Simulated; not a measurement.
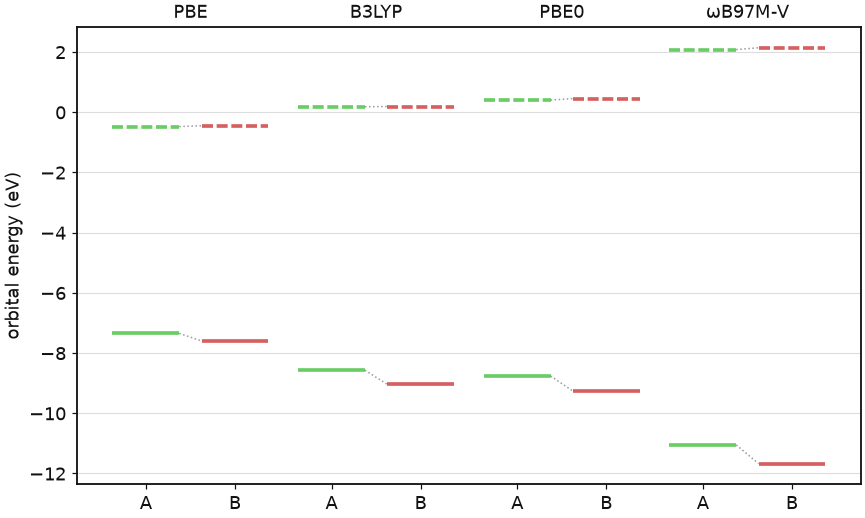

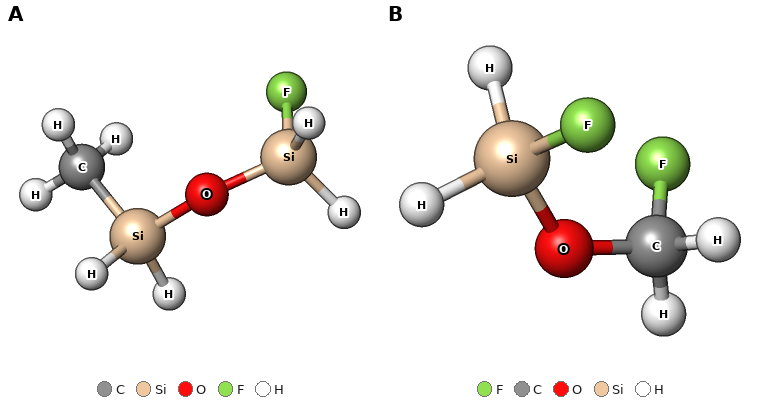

One change: A, CH₇FOSi₂ (SMILES C[SiH2]O[SiH2]F), becomes B, CH₄F₂OSi (SMILES FCO[SiH2]F). CH₅Si (bound through Si) on O is replaced by CH₂F (bound through C). HOMO (solid) and LUMO (dashed) computed in def2-TZVPP at PBE0-D4/def2-TZVP geometries, both minima by their frequencies, gas phase. Empty levels above zero depend strongly on the basis.

Question: What does the change do to HOMO and LUMO?

Answer: PBE: the HOMO falls by 0.25 eV, the LUMO rises by 0.03 eV, and the separation goes from 6.87 to 7.15 eV. B3LYP: the HOMO falls by 0.47 eV, the LUMO hardly moves, and the separation goes from 8.75 to 9.23 eV. PBE0: the HOMO falls by 0.50 eV, the LUMO rises by 0.05 eV, and the separation goes from 9.17 to 9.72 eV. ωB97M-V: the HOMO falls by 0.62 eV, the LUMO rises by 0.06 eV, and the separation goes from 13.13 to 13.82 eV.

Question: Do the functionals agree on the effect?

Answer: They agree on the direction for both levels; the HOMO shift lies between −0.62 and −0.25 eV and the LUMO shift between 0.01 and 0.06 eV, while the separations themselves differ by up to 6.7 eV between functionals.

Caveats: one conformer of each flexible molecule.
